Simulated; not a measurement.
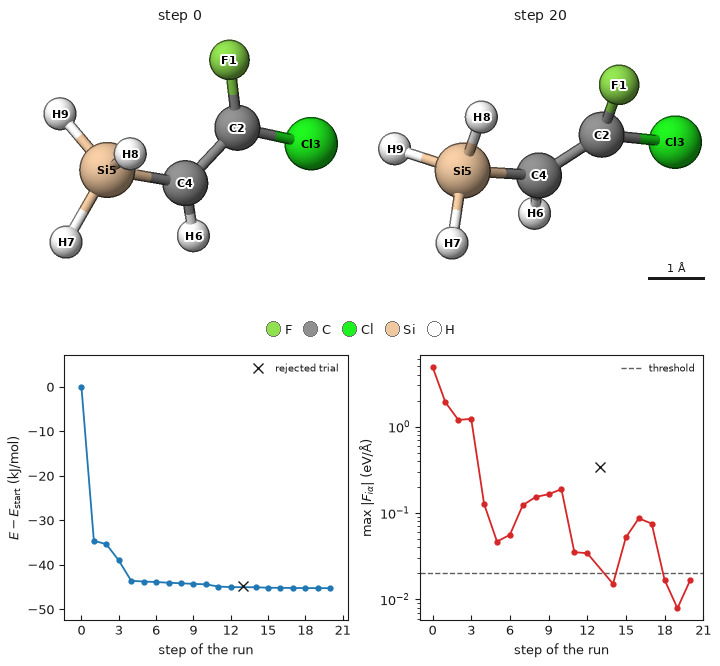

First and last geometry of a relaxation of C2H4ClFSi, with the history of the run. A ball-and-stick model, seen at a tilt.

The run prepares the start of a later molecular dynamics calculation, from a guessed geometry.

These are results of RKS PBE-D4/STO-3G, not measurements. (no spin polarisation; force threshold 0.02 eV/Å; at most 40 steps)

Did the run converge, and what did it change?

Answer. It converged. The largest move after the best rigid fit is that of F1, 0.88 Å. Largest moves by element: F 0.88 Å, H 0.80 Å, C 0.26 Å, Si 0.08 Å, Cl 0.08 Å. Near-neighbour distances that change, for instance: C2–Cl3 1.743 → 1.848 Å, C4–Si5 1.773 → 1.863 Å, C2–C4 1.409 → 1.356 Å, Si5–H7 1.506 → 1.457 Å. Bond angles that change, for instance: F1–C2–C4 117.8° → 126.6°, F1–C2–Cl3 120.2° → 111.7°, H7–Si5–H8 105.9° → 109.8°. Among other motions, groups turn about C4–Si5 by about 60°. After 19 accepted moves (20 points after the start) the energy has fallen by 45.2 kJ/mol. The largest force component goes from 4.9 to 0.017 eV/Å. The line search rejected the trial step at point 13 of the run, counted from 0. The forces were under the threshold at step 14 (counted from 0), but the run went on from there. Cost: 22 s on 1 thread of Intel(R) Xeon(R) 6975P-C (Granite Rapids) (shared host), peak memory 0.15 GiB.

Limits of the set-up: STO-3G is a minimal basis, so the numbers are rough.
